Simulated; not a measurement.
# BeP: a trial structure relaxed, part 4 of 4

Aim: relax BeP from this start, CoSn type (P6/mmm, No. 191), and see where it ends.

DFT PBE, scalar-relativistic, plane waves, PAW. Earlier steps stand in the parts before.

## (6) Quick check of gap, pressure and forces (the lower structure)

Input file input.yaml:

```yaml
crystal:
  lattice:
    - [2.1001708199, -3.6223357789, 0.0]
    - [2.1001708199, 3.6223357789, 0.0]
    - [0.0, 0.0, 5.4690854191]
  atoms:
    - { symbol: Be, position: [0.5, 0.0, 0.8558088613] }
    - { symbol: Be, position: [0.0, 0.0, 0.2192241716] }
    - { symbol: Be, position: [0.0, 0.5, 0.8558088613] }
    - { symbol: P, position: [0.5, 0.5, 0.041937731] }
    - { symbol: P, position: [0.196571084, 0.803428916, 0.5135959707] }
    - { symbol: P, position: [0.803428916, 0.196571084, 0.5135959707] }
basis:
  ecutwfc: 420
kpoints:
  mp_grid: { grid: [6, 6, 4] }
hamiltonian:
  xc: pbe
scf:
  occupations: { method: gaussian, width: 0.1 }
  lower_state_search: "off"
output:
  forces: true
  stress: true
  eigenvalues: true
```

Command:

```console
$ dft run input.yaml --threads 1 --pin off --max-ram 2560MiB --backend cpu --events-out ev --progress --plain --runs-dir out
```

Standard output (excerpt; [...] marks lines left out):

```text
[...]
SCF converged after 7 iterations
Free energy (F): -2544.652879 eV
[...]
E sigma→0 (E₀):  -2544.650075 eV
Entropy (-TS):   -0.005607 eV (-0.934 meV/atom)
Fermi energy:    7.794643 eV
[...]
--- Forces (eV/Å), atoms counted from 1 ---
  atom   1  Be     0.00000000     0.00000000     0.04856343
  atom   2  Be     0.00000000    -0.00000000    -0.03344637
  atom   3  Be     0.00000000    -0.00000000     0.04856343
[...]
--- Stress (GPa, compression-positive) ---
        0.039511       0.000000       0.000000
        0.000000      -0.001482       0.000000
        0.000000       0.000000       0.078800
  P = ⅓ Tr σ = 0.0389 GPa (0.389 kbar)
--- Band table (eV; the first three rows and the last of 39) ---
  k-point 0: bands = ["-7.1950", "-3.7441", "-0.0084", "0.7659", "1.1894", "3.2218", "4.1272", "4.3819", "6.1613", "6.7387", "6.8909", "7.1702", "9.2464", "9.7338", "10.3760", "10.6437", "11.2420"]
[...]
```

Run time: 5.3 s. Hardware: 1 thread of Arm Neoverse V2, shared host; peak memory 0.3 GiB.

From the probe: pressure 0.0 GPa, largest force 0.06 eV/Å, gap on this mesh none (metal). The gap decides the next run's mesh: 10×10×8 points.

## (7) The relaxation (the lower structure)

input.yaml, as its differences from that of step 6:

```diff
@@ -15,3 +15,3 @@
 kpoints:
-  mp_grid: { grid: [6, 6, 4] }
+  mp_grid: { grid: [10, 10, 8] }
 hamiltonian:
@@ -20,3 +20,2 @@
   occupations: { method: gaussian, width: 0.1 }
-  lower_state_search: "off"
 output:
@@ -25 +24,10 @@
   eigenvalues: true
+  write_density: true
+  write_potential: true
+  elf: true
+  volumetric_format: npy
+relax:
+  adjacent_minimum: "off"
+  f_tol: 0.01
+  max_steps: 80
+  cell: { stress_tol: 0.05 }
```

Command:

```console
$ dft run input.yaml --threads 1 --pin off --max-ram 2560MiB --backend cpu --events-out ev --progress --plain --runs-dir out
```

Standard output:

```text
Warning: RAYON_NUM_THREADS=1 ignored (pool sized by the plan → 1); use --threads N
Engine: dft, aarch64-unknown-linux-gnu
Pseudopotentials: kind: paw
Pseudopotential: Be, paw, valence charge 2, recommended cutoff 420 eV (normal), Be.paw
Pseudopotential: P, paw, valence charge 5, recommended cutoff 420 eV (normal), P.paw
Functional definition: PBE
  parameter kappa = 0.804
  parameter beta = 0.06672455060314922
  exchange = pbe_x(kappa = kappa, mu = beta*pi^2/3)
  correlation = pbe_c(beta = beta)
Crystal: 6 atoms, lattice volume = 83.212 Å³
Basis set: ecut = 420 eV, 1605 PW (Γ), exchange–correlation on 60×60×80 points (8 copies of the dense FFT grid, shifted against one another)
Bands: 17, of which v1, the nominal top of the filled ones, is band 11 counted from 1 (10 counted from 0)
Symmetry: 4 space group operations
Space group: Cmm2 (ITA 35), of the structure as read, at distance tolerance 4.4e-5 Å
k-points: 155 of 800 (time reversal used)
Non-local potential: Be, projectors of the file, l = 0: 2, l = 1: 2, l = 2: 1
Non-local potential: P, projectors of the file, l = 0: 2, l = 1: 2, l = 2: 2
PAW form: soft (Blöchl's): semilocal exchange-correlation on the pseudo side does not see the compensation charge
PAW one-centre angular grid: Be, 110 points (default); XC on 64 Gauss nodes
PAW one-centre angular grid: P, 110 points (default); XC on 64 Gauss nodes
Initial density: superposition of atomic densities (neutral atoms: chi_scale 0, normalization atom), corrected by the library's trained network
Initial wavefunctions: pseudopotential atomic-orbital guess
Functional: x = pbe(κ = 0.804, μ = 0.2195149727645171), c = pbe(β = 0.06672455060314922)
SCF iter   1: F=—  HF=-2544.641949 eV  |F-HF|=—  |Δ(HF+E_count)|=         —  Δρ=6.73e-3  dr2=8.36e-2  ethr=1.77e-3  ⟨swp⟩=8.3  Hψ=19384  notcnv=0
preconditioner: auto → Kerker (q_TF=auto, 2.169 Å⁻¹)  [metal: Δε(μ)=0.004 eV  Ē_g=9.165 eV  σ=0.100 eV  W_gap=0.02  n_scr=20 (ndim 8)  ℏωp=18.7 eV  f_vac=0.000  D(μ)=1.71/eV (n_scr^D=8)]
SCF iter   2: F=—  HF=-2544.628791 eV  |F-HF|=—  |Δ(HF+E_count)|=   1.32e-2  Δρ=3.46e-3  dr2=1.97e-2  ethr=3.98e-4  ⟨swp⟩=1.2  Hψ=3912  notcnv=0
SCF iter   3: F=—  HF=-2544.624786 eV  |F-HF|=—  |Δ(HF+E_count)|=   4.01e-3  Δρ=7.84e-4  dr2=9.24e-4  ethr=9.40e-5  ⟨swp⟩=2.7  Hψ=3968  notcnv=0
SCF iter   4: F=—  HF=-2544.624788 eV  |F-HF|=—  |Δ(HF+E_count)|=   2.92e-6  Δρ=2.53e-4  dr2=1.08e-4  ethr=4.40e-6  ⟨swp⟩=2.3  Hψ=4079  notcnv=0
SCF iter   5: F=—  HF=-2544.624818 eV  |F-HF|=—  |Δ(HF+E_count)|=   3.00e-5  Δρ=8.76e-5  dr2=9.74e-6  ethr=5.12e-7  ⟨swp⟩=2.7  Hψ=4012  notcnv=0
SCF iter   6: F=—  HF=-2544.624893 eV  |F-HF|=—  |Δ(HF+E_count)|=   7.48e-5  Δρ=2.44e-5  dr2=7.66e-7  ethr=4.64e-8  ⟨swp⟩=2.1  Hψ=3904  notcnv=0  defer=1
SCF iter   7: F=-2544.624894 eV  HF=-2544.624894 eV  |F-HF|=4.06e-9  |Δ(HF+E_count)|=   5.75e-7  Δρ=5.40e-6  dr2=4.37e-8  ethr=4.76e-10  ⟨swp⟩=15.6  Hψ=22185  notcnv=0
SCF 1 converged in 7 iterations: F = -2544.624894 eV  dr2 = 4.37e-8
relax step   1: F+E_penalty+E_count = -2544.62489379 eV  Δ(F+E_penalty+E_count) = +0.000e0 eV  max|allowed force component| = 6.739e-2 eV/Å  Δτ_max = 0.0000 Å  P = +0.043 GPa  Ω = 83.212 Å³  (7 SCF iters, dr2 threshold 1.00e-7 eV, accepted)
Crystal: 6 atoms, lattice volume = 83.436 Å³
Initial density: handed on by an earlier stage of this run
Initial wavefunctions: those handed on with the density
iter 1 solved again at ethr=3.64e-6 eV; its pass at ethr=3.10e-3 eV (dr2=7.65e-4 eV) is discarded
SCF iter   1: F=—  HF=-2544.626189 eV  |F-HF|=—  |Δ(HF+E_count)|=         —  Δρ=4.92e-4  dr2=7.63e-4  ethr=3.64e-6  ⟨swp⟩=2.9  Hψ=17557  notcnv=0
preconditioner: auto → Kerker (q_TF=auto, 2.168 Å⁻¹)  [metal: Δε(μ)=0.013 eV  Ē_g=9.159 eV  σ=0.100 eV  W_gap=0.07  n_scr=20 (ndim 8)  ℏωp=18.6 eV  f_vac=0.000  D(μ)=1.70/eV (n_scr^D=8)]
SCF iter   2: F=—  HF=-2544.626076 eV  |F-HF|=—  |Δ(HF+E_count)|=   1.13e-4  Δρ=2.45e-4  dr2=1.81e-4  ethr=3.63e-6  ⟨swp⟩=1.0  Hψ=2635  notcnv=0
SCF iter   3: F=—  HF=-2544.626093 eV  |F-HF|=—  |Δ(HF+E_count)|=   1.78e-5  Δρ=5.01e-5  dr2=4.35e-6  ethr=8.64e-7  ⟨swp⟩=2.0  Hψ=3597  notcnv=0
SCF iter   4: F=-2544.626092 eV  HF=-2544.626092 eV  |F-HF|=4.32e-8  |Δ(HF+E_count)|=   1.07e-6  Δρ=1.19e-5  dr2=2.59e-7  ethr=1.58e-9  ⟨swp⟩=13.5  Hψ=22621  notcnv=0
SCF 2 converged in 4 iterations: F = -2544.626092 eV  dr2 = 2.59e-7
relax step   2: F+E_penalty+E_count = -2544.62609219 eV  Δ(F+E_penalty+E_count) = -1.198e-3 eV  max|allowed force component| = 5.238e-2 eV/Å  Δτ_max = 0.0075 Å  P = -0.045 GPa  Ω = 83.436 Å³  energy of the carried Pulay correction = -3.156e-5 eV  (4 SCF iters, dr2 threshold 3.33e-7 eV, accepted)
Crystal: 6 atoms, lattice volume = 83.545 Å³
Basis set: ecut = 420 eV, 1613 PW (Γ), exchange–correlation on 60×60×80 points (8 copies of the dense FFT grid, shifted against one another)
iter 1 solved again at ethr=1.56e-5 eV; its pass at ethr=3.10e-3 eV (dr2=3.28e-3 eV) is discarded
SCF iter   1: F=—  HF=-2544.627409 eV  |F-HF|=—  |Δ(HF+E_count)|=         —  Δρ=1.01e-3  dr2=3.30e-3  ethr=1.56e-5  ⟨swp⟩=2.7  Hψ=17565  notcnv=0
preconditioner: auto → Kerker (q_TF=auto, 2.167 Å⁻¹)  [metal: Δε(μ)=0.007 eV  Ē_g=9.159 eV  σ=0.100 eV  W_gap=0.04  n_scr=20 (ndim 8)  ℏωp=18.6 eV  f_vac=0.000  D(μ)=1.70/eV (n_scr^D=8)]
SCF iter   2: F=—  HF=-2544.626903 eV  |F-HF|=—  |Δ(HF+E_count)|=   5.06e-4  Δρ=4.91e-4  dr2=7.43e-4  ethr=1.56e-5  ⟨swp⟩=1.0  Hψ=2636  notcnv=0
SCF iter   3: F=—  HF=-2544.626744 eV  |F-HF|=—  |Δ(HF+E_count)|=   1.59e-4  Δρ=9.82e-5  dr2=1.74e-5  ethr=3.54e-6  ⟨swp⟩=2.0  Hψ=3465  notcnv=0
SCF iter   4: F=—  HF=-2544.626760 eV  |F-HF|=—  |Δ(HF+E_count)|=   1.59e-5  Δρ=2.12e-5  dr2=6.75e-7  ethr=8.29e-8  ⟨swp⟩=2.6  Hψ=4291  notcnv=0
SCF iter   5: F=-2544.626760 eV  HF=-2544.626760 eV  |F-HF|=8.02e-9  |Δ(HF+E_count)|=   3.15e-8  Δρ=5.21e-6  dr2=3.68e-8  ethr=8.17e-10  ⟨swp⟩=13.0  Hψ=21416  notcnv=0
SCF 3 converged in 5 iterations: F = -2544.626760 eV  dr2 = 3.68e-8
relax step   3: F+E_penalty+E_count = -2544.62676015 eV  Δ(F+E_penalty+E_count) = -6.680e-4 eV  max|allowed force component| = 2.367e-2 eV/Å  Δτ_max = 0.0150 Å  P = +0.057 GPa  Ω = 83.545 Å³  energy of the carried Pulay correction = -4.699e-5 eV  (5 SCF iters, dr2 threshold 1.71e-7 eV, accepted)
[... 10 lines left out ...]
relax step   4: F+E_penalty+E_count = -2544.62695090 eV  Δ(F+E_penalty+E_count) = -1.907e-4 eV  max|allowed force component| = 1.179e-2 eV/Å  Δτ_max = 0.0032 Å  P = +0.014 GPa  Ω = 83.598 Å³  energy of the carried Pulay correction = -5.449e-5 eV  (5 SCF iters, dr2 threshold 6.95e-8 eV, accepted)
[... 10 lines left out ...]
relax step   5: F+E_penalty+E_count = -2544.62709940 eV  Δ(F+E_penalty+E_count) = -1.485e-4 eV  max|allowed force component| = 1.539e-2 eV/Å  Δτ_max = 0.0056 Å  P = +0.046 GPa  Ω = 83.500 Å³  energy of the carried Pulay correction = -4.061e-5 eV  (5 SCF iters, dr2 threshold 3.52e-8 eV, accepted)
[... 9 lines left out ...]
relax step   6: F+E_penalty+E_count = -2544.62740147 eV  Δ(F+E_penalty+E_count) = -3.021e-4 eV  max|allowed force component| = 1.538e-2 eV/Å  Δτ_max = 0.0048 Å  P = -0.014 GPa  Ω = 83.542 Å³  energy of the carried Pulay correction = -4.654e-5 eV  (5 SCF iters, dr2 threshold 5.42e-8 eV, accepted)
[... 10 lines left out ...]
relax step   7: F+E_penalty+E_count = -2544.62750009 eV  Δ(F+E_penalty+E_count) = -9.862e-5 eV  max|allowed force component| = 3.126e-3 eV/Å  Δτ_max = 0.0049 Å  P = -0.007 GPa  Ω = 83.550 Å³  energy of the carried Pulay correction = -4.772e-5 eV  (6 SCF iters, dr2 threshold 1.48e-8 eV, accepted)
Initial wavefunctions: pseudopotential atomic-orbital guess (no wavefunctions were taken with the density)
iter 1 solved again at ethr=5.47e-6 eV; its pass at ethr=3.10e-3 eV (dr2=1.15e-3 eV) is discarded
SCF iter   1: F=—  HF=-2544.627557 eV  |F-HF|=—  |Δ(HF+E_count)|=         —  Δρ=8.58e-6  dr2=1.73e-8  ethr=5.47e-6  ⟨swp⟩=3.2  Hψ=25342  notcnv=0
eigensolver tolerance schedule: the retry pair's looser diagonalisation over-reported the residual by 66401.20 of it (diagonalisation noise at an unbounded share of the residual, at the tolerance the schedule requests for it); recorded, not acted on — ethr = c·dr2/N_el stays at c = 1.0e-1
preconditioner: auto → Kerker (q_TF=auto, 2.167 Å⁻¹)  [metal: Δε(μ)=0.006 eV  Ē_g=9.149 eV  σ=0.100 eV  W_gap=0.03  n_scr=20 (ndim 8)  ℏωp=18.6 eV  f_vac=0.000  D(μ)=1.59/eV (n_scr^D=8)]
SCF iter   2: F=—  HF=-2544.627553 eV  |F-HF|=—  |Δ(HF+E_count)|=   3.28e-6  Δρ=4.19e-6  dr2=3.96e-9  ethr=8.23e-11  ⟨swp⟩=4.1  Hψ=6783  notcnv=0
SCF iter   3: F=—  HF=-2544.627553 eV  |F-HF|=—  |Δ(HF+E_count)|=   1.76e-8  Δρ=2.78e-6  dr2=1.89e-9  ethr=1.89e-11  ⟨swp⟩=1.1  Hψ=2649  notcnv=0
SCF iter   4: F=—  HF=-2544.627554 eV  |F-HF|=—  |Δ(HF+E_count)|=   1.28e-8  Δρ=3.24e-7  dr2=7.44e-11  ethr=9.01e-12  ⟨swp⟩=2.0  Hψ=4338  notcnv=0
SCF iter   5: F=-2544.627554 eV  HF=-2544.627554 eV  |F-HF|=4.55e-13  |Δ(HF+E_count)|=  1.15e-10  Δρ=1.48e-7  dr2=1.39e-11  ethr=1.00e-12  ⟨swp⟩=9.0  Hψ=15442  notcnv=0
SCF 8 converged in 5 iterations: F = -2544.627554 eV  dr2 = 1.39e-11
relax step   8: F+E_penalty+E_count = -2544.62755350 eV  Δ(F+E_penalty+E_count) = -5.342e-5 eV  max|allowed force component| = 3.118e-3 eV/Å  Δτ_max = 0.0000 Å  P = -0.006 GPa  Ω = 83.550 Å³  stress off target by 4.20e-2 GPa  SCF on the basis re-selected at this cell (its energy is not comparable with the rows above)  (5 SCF iters)
basis re-selected at this cell: Δ(F+E_penalty+E_count) = -5.342e-5 eV, ΔP = +0.002 GPa vs the last step (what re-selecting the basis moved, of the pressure what is left beyond the Pulay correction that the steps carried, after the strain that the cell walked since its last selection, with what the two solves' SCF thresholds leave and, on support functions, any second-order correction that the steps lacked; it is no measure of the basis error at this ecutwfc). This SCF's stress stands 4.20e-2 GPa from its target on what of the cell is left free (relax.cell.stress_tol is 5.00e-2 GPa) and its largest allowed force component is 3.12e-3 eV/Å (relax.f_tol is 1.00e-2 eV/Å): within both
SCF converged after 5 iterations
Free energy (F): -2544.627554 eV
Harris-Foulkes:  -2544.627554 eV  (|F-HF|=4.55e-13)
Internal energy: -2544.619589 eV  (E = F + TS)
E sigma→0 (E₀):  -2544.623571 eV
Entropy (-TS):   -0.007964 eV (-1.327 meV/atom)
Fermi energy:    7.611133 eV
--- Per-component energies (eV) ---
  E_band       = 28.270584
  E_kinetic    = 271.196147
  E_local      = -197.757417  (includes V_loc(G=0)·N_el)
  E_nonlocal   = 114.893758
  E_hartree    = 55.075298
  E_xc         = -242.820999
  E_vxc        = -243.533728  (∫ρ·V_xc dr)
  E_paw        = -1886.498563  (= ΣΔE_a)
  E_vpaw       = -26.678793  (= ΣTr[D̂ρ^β])
  E_aug_tail   = 0.000007  (compensation charges beyond the density's cutoff)
  E_ewald      = -658.707822
  E_smearing   = -0.007964  (= −TS)
  E_closure    = 0.000000  (closes the sum)
  Σ components = -2544.627554   (vs F -2544.627554, Δ=0.00e0)
--- Forces (eV/Å), atoms counted from 1 ---
  atom   1  Be    -0.00000000     0.00000000     0.00311803
  atom   2  Be    -0.00000000     0.00000000     0.00044912
  atom   3  Be     0.00000000    -0.00000000     0.00311803
  atom   4  P     -0.00000000     0.00000000    -0.00258495
  atom   5  P      0.00000000     0.00060347    -0.00204988
  atom   6  P      0.00000000    -0.00060347    -0.00204988
  max |Σ_I F_I| component: 4.71e-7 eV/Å
--- Stress (GPa, compression-positive) ---
       -0.042028       0.000000       0.000000
        0.000000      -0.002587       0.000000
        0.000000       0.000000       0.027317
  P = ⅓ Tr σ = -0.0058 GPa (-0.058 kbar)
--- Band table (eV; the first three rows and the last of 155) ---
  k-point 0: bands = ["-7.2018", "-3.7829", "-0.0338", "0.7208", "1.0915", "3.2284", "4.1276", "4.5070", "6.1035", "6.6726", "6.8092", "7.1250", "9.3284", "9.7931", "10.2608", "10.6497", "11.1564"]
  k-point 1: bands = ["-7.1778", "-3.9012", "0.1774", "0.7381", "1.0917", "3.2615", "4.1494", "4.5008", "5.8913", "6.3612", "6.7045", "7.2477", "9.3857", "9.6516", "10.1260", "10.5757", "11.5655"]
  k-point 2: bands = ["-7.1162", "-4.1622", "0.7006", "0.7811", "1.0921", "3.3491", "4.2046", "4.4704", "5.4874", "5.7438", "6.4323", "7.4343", "8.8072", "9.8984", "10.4167", "10.4619", "11.9698"]
  k-point 154: bands = ["-6.1769", "-3.4978", "-1.8221", "-0.2907", "0.5635", "1.9317", "3.6630", "3.9574", "4.1102", "6.6055", "8.6013", "8.7773", "10.4619", "10.9947", "11.0741", "12.0408", "12.1658"]
--- Relaxed structure (7 steps of the walk, 7 accepted, 1 SCFs on fresh bases) ---
  F+E_penalty+E_count = -2544.62755350 eV   max|allowed force component| = 3.118e-3 eV/Å   (the final SCF, on the basis selected at the relaxed cell)
  cell:  # Å, volume = 83.5504 Å³
    - [2.110676373363481, -3.607707018424611, -8.234933338183516e-33]
    - [2.110676373363481, 3.607707018424611, -2.2616593584240398e-32]
    - [-4.017045529097338e-32, -1.0856879808371182e-32, 5.486121077997487]
  atoms:
    - { symbol: Be, position: [0.49999999999999994, 9.394980465109211e-33, 0.8524854130166823] }
    - { symbol: Be, position: [-1.2454723814358407e-33, 5.71479861275462e-35, 0.22523603731696756] }
    - { symbol: Be, position: [6.829547180132169e-33, 0.49999999999999994, 0.8524854130166823] }
    - { symbol: P, position: [0.49999999999999994, 0.49999999999999994, 0.04348070793952554] }
    - { symbol: P, position: [0.19981121312477618, 0.8001887868752238, 0.513141997655071] }
    - { symbol: P, position: [0.8001887868752238, 0.19981121312477618, 0.513141997655071] }
```

Wall time 3.3 min (1 thread of Arm Neoverse V2, shared host); peak memory 0.47 GiB.

The steps of the relaxation:

```csv
step,E - E(step 1) (eV/cell),largest force component (eV/Å),pressure (GPa),volume (Å³)
1,0.0000,0.0674,0.04,83.21
2,-0.0012,0.0524,-0.04,83.44
3,-0.0019,0.0237,0.06,83.55
4,-0.0021,0.0118,0.01,83.60
5,-0.0022,0.0154,0.05,83.50
6,-0.0025,0.0154,-0.01,83.54
7,-0.0026,0.0031,-0.01,83.55
8,-0.0027,0.0031,-0.01,83.55
```

Step 1 is the start. Step 8 repeats the geometry before it on a plane-wave basis chosen anew for that cell, so its energy need not be comparable with the rows above.

Lengths and angles in the start's conventional setting:

|  | before | after | change |
| --- | --- | --- | --- |
| a (Å) | 4.200 | 4.221 | +0.5 % |
| b (Å) | 7.245 | 7.215 | -0.4 % |
| c (Å) | 5.469 | 5.486 | +0.3 % |
| volume (Å³/atom) | 13.87 | 13.93 | +0.4 % |
| shortest distance (Å) | 2.100 | 2.111 | +0.5 % |
| space group (0.01 Å) | Cmm2 | Cmm2 | same |

Forces and stress were held to the start's 4 operations: a distortion of lower symmetry was not tested.

Axes a, b and c in the maps are those of this run's conventional cell (a, b, c = 4.221, 7.215, 5.486 Å).

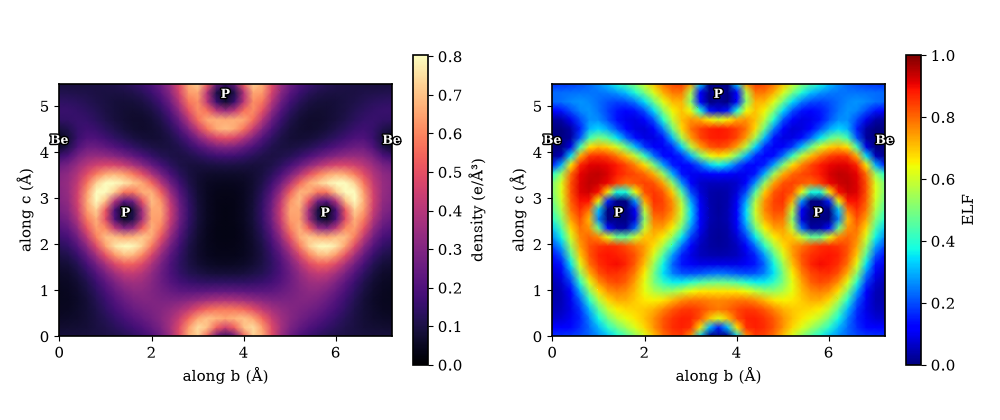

Density (left) and ELF (right) in a lattice plane of the grid's cell (edges 7.22 and 5.49 Å, at 0.000 of the third edge), which holds Be and P. Only atoms in the plane are labelled. Both are smooth fields of the valence electrons: close to the nuclei they are not physical.

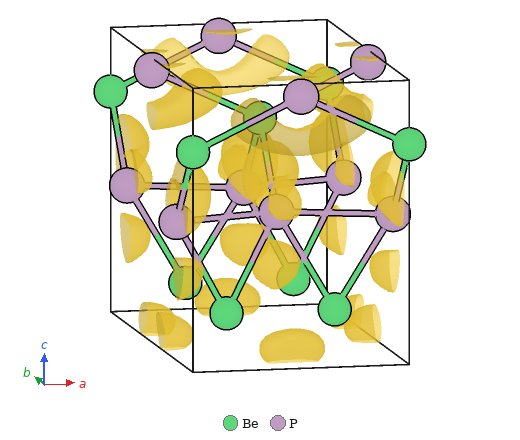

Surface of ELF = 0.83, drawn in one cell.

Maxima of ELF outside the ion cores: 0.94 on the P–Be line, 0.9 Å from P; 0.89 beside P, off the lines to its neighbours, 1.1 Å from P.

## (8) Results

This closing draws on all 4 parts.

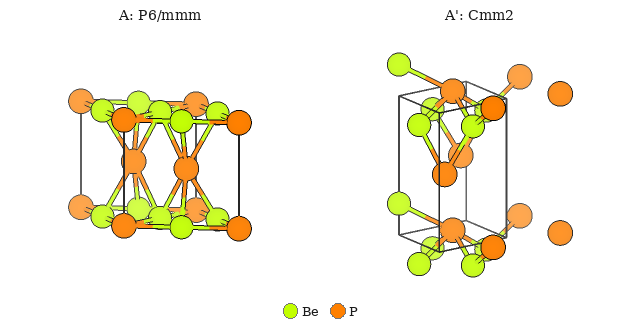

The relaxed structures, one cell each, at one scale.

Formation energies count from the elements, computed with the same settings in runs not shown here.

Rows marked E are candidates relaxed earlier by the same steps.

```
candidate                               start  space group at the end  atoms  volume (Å³/atom)  energy above the lowest (meV/atom)  gap on the mesh (eV)  formation energy (eV/atom)
       A'                  from a rattle test                    Cmm2      6             13.93                                 0.0                  0.00                      +0.116
        A         CoSn type (P6/mmm, No. 191)                  P6/mmm      6             12.32                               214.1                  0.00                      +0.330
       E1      AuCd (B19) type (Pmma, No. 51)                  P4/mmm      2             11.65                               295.8                  0.00                      +0.411
       E2  CuAu (L1_0) type (P4/mmm, No. 123)                  P4/mmm      2             11.38                               353.2                  0.00                      +0.469
```

**Reading.** The lowest is A', in Cmm2; A follows 214 meV/atom higher. The ranking holds among these candidates alone. The lowest formation energy here, +0.12 eV/atom, is positive, so the elements lie lower than the structures tried; another structure of the compound can lie lower.
